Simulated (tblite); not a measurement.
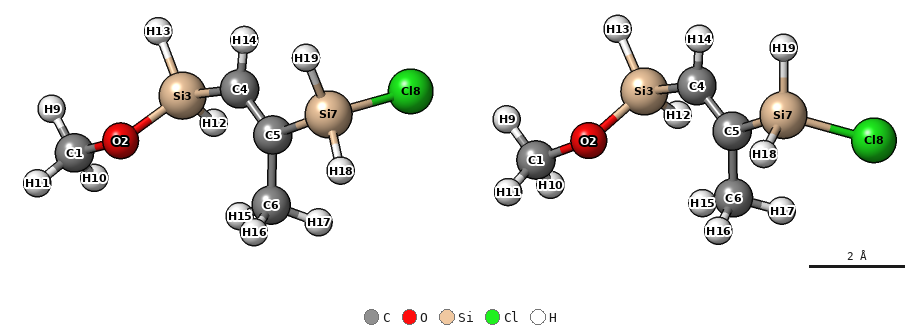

Two geometries of C₄H₁₁ClOSi₂, drawn at one scale. One is the start of a relaxation, the other its converged end. Style: ball-and-stick. Shown from a free direction.

Level of theory: GFN2-xTB geometry optimisation, gas phase (tblite 0.8.0). 

Which one is relaxed?

The right one is the relaxed one. After 186 geometry steps the energy has fallen by 5.52 kcal/mol. The largest move after the best rigid fit is that of Cl8, 1.19 Å. By element the largest moves are Cl 1.19 Å, H 0.91 Å, C 0.31 Å, O 0.18 Å, Si 0.16 Å. Some distances before and after: Si3–C4 1.825 → 1.879 Å, O2–Si3 1.658 → 1.626 Å, Si7–H18 1.491 → 1.464 Å, C4–C5 1.359 → 1.334 Å. Among the angles between lasting bonds that change: O2–Si3–C4 113.0° → 103.9°, C1–O2–Si3 119.3° → 127.9°, C5–Si7–Cl8 103.1° → 108.6°. Among other motions, groups turn about C5–Si7 by about 40°. The run took 1.9 s on 1 thread of Arm Neoverse V1, on a shared host.
